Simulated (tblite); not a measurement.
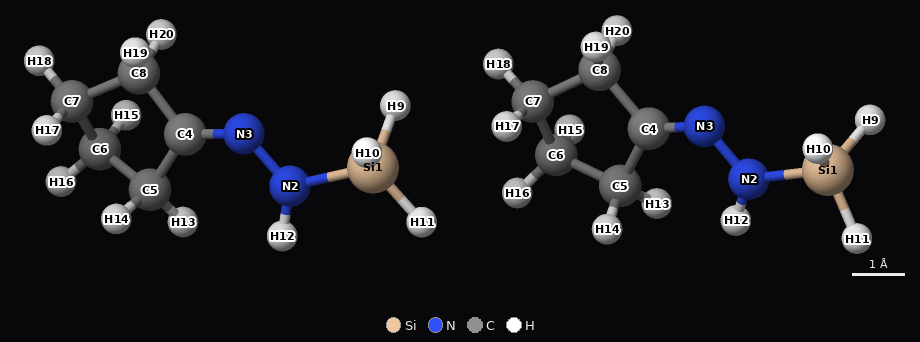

Two geometries of C$_{5}$H$_{12}$N$_{2}$Si, drawn at one scale. One is the start of a relaxation, the other its converged end. A ball-and-stick model, seen at a tilt.

Level of theory: GFN2-xTB geometry optimisation, gas phase (tblite). 

### Which one is relaxed?

The right one is the relaxed one. The largest move after the best rigid fit is that of H14, 0.65 Å. By element the largest moves are H 0.65 Å, C 0.25 Å, N 0.15 Å, Si 0.12 Å. Among the contacts that change: Si1–N2 1.816 → 1.730 Å, C4–C5 1.478 → 1.516 Å, N3–C4 1.298 → 1.264 Å, C7–H17 1.117 → 1.091 Å. Among the angles between lasting bonds that change: N3–N2–H12 127.2° → 116.6°, N2–Si1–H11 112.6° → 102.6°, N2–Si1–H9 103.4° → 111.5°. Among other motions, torsion angles change about C5–C6 by about 20°. The energy falls by 58.2 kJ/mol in 104 geometry steps.
